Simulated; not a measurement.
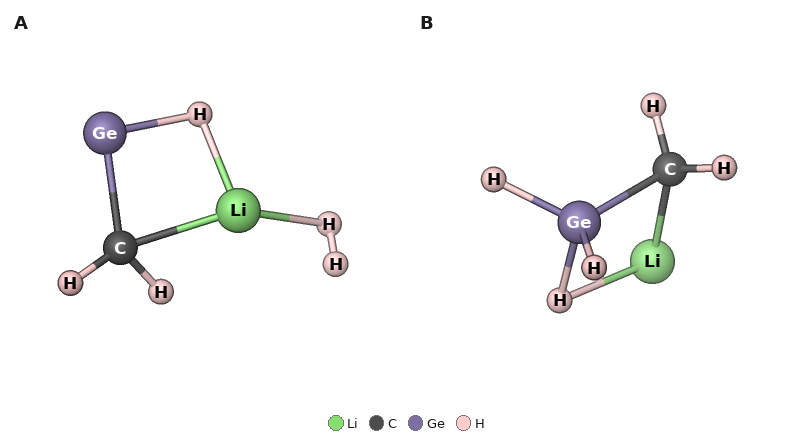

2 stationary structures of one formula. Geometries: PBE0-D4/def2-TZVP. Electronic energies: RHF-CCSD(T) (frozen core)/def2-TZVPP, without zero-point energy. No frequency run is at hand to confirm each as a minimum. Each is one conformer, not always the lowest.

Which is lowest in energy, and by how much?

B is lowest (Cs); A lies 65.0 kJ/mol above it.

Give E(B) − E(A) in kJ/mol at these levels too: r2SCAN-D4/def2-TZVPP; PBE-D4/def2-TZVPP; PBE0-D4/def2-TZVPP; ωB97M-V/def2-TZVPP; PBE0-D4/def2-TZVP; RHF-CCSD(T) (frozen core)/def2-TZVPP; B3LYP-D4/def2-TZVPP.

| level | E(B) − E(A) (kJ/mol) |
| --- | --- |
| r2SCAN-D4/def2-TZVPP | −66.5 |
| PBE-D4/def2-TZVPP | −52.2 |
| PBE0-D4/def2-TZVPP | −72.2 |
| ωB97M-V/def2-TZVPP | −64.3 |
| PBE0-D4/def2-TZVP | −75.2 |
| RHF-CCSD(T) (frozen core)/def2-TZVPP | −65.0 |
| B3LYP-D4/def2-TZVPP | −50.7 |

Timing: 14 timed runs behind this (inputs of 8 atoms) took 1.6 to 35 s of wall time each (median 3.7 s), on 2 threads of Intel Xeon Platinum 8488C. The hosts were shared, and the program was a development build.
